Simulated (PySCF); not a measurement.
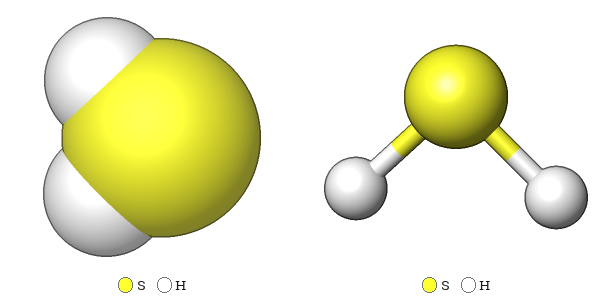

Source: calculation with PySCF.

Two views of one molecule.

Describe the molecule.

Formula H₂S. This geometry has C2v symmetry. Coordination: 1 S bent.

Run time: the PBE0-D4/def2-TZVP relaxation behind this (3 atoms in its input) took 2.2 s of wall time on 4 threads of Arm Neoverse V2. The host was shared with other jobs, which can slow a run.
